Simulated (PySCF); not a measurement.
```tsv
atom	x (Å)	y (Å)	z (Å)
C	-1.0167	0.1969	0.0839
C	0.2797	-0.5671	0.0168
C	1.5774	0.0709	0.0972
O	1.1178	-0.3221	-1.1191
H	-0.8694	1.2218	-0.2492
H	-1.3828	0.2055	1.1083
H	-1.7658	-0.2730	-0.5509
H	0.2183	-1.6167	0.2913
H	1.8550	1.0899	0.2966
```

Geometry: GFN2-xTB.

Method: PySCF, UKS B3LYP, pcH-1 on C H O, non-relativistic, mean-field spin-orbit, GIAO.

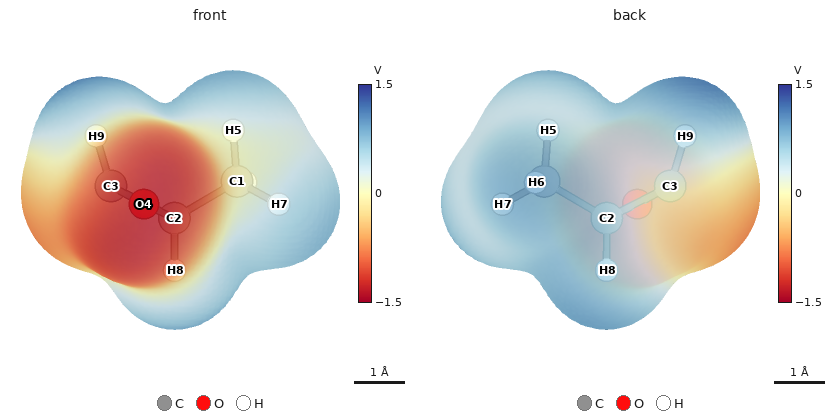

C3H5O (doublet). The electrostatic potential painted on the density surface at 0.002 e/bohr³, seen from the front and from behind; the colour scale runs from red (negative) to blue (positive).

Which sites attract a positive test charge, and which a negative one?

Answer. A positive charge is drawn to the negative regions and a negative charge to the positive ones. The most negative region (about −1.4 V, or −32 kcal/mol for a unit charge) lies over O4, the most positive (about +1.1 V, or +25 kcal/mol for a unit charge) over H9. O4 is a likely acceptor of a hydrogen bond.

The PySCF run behind this (9 atoms in its input) took 10 s of wall time on one thread of Arm Neoverse V2, with a peak memory of 0.53 GiB. The host was shared with other jobs, which can slow a run.
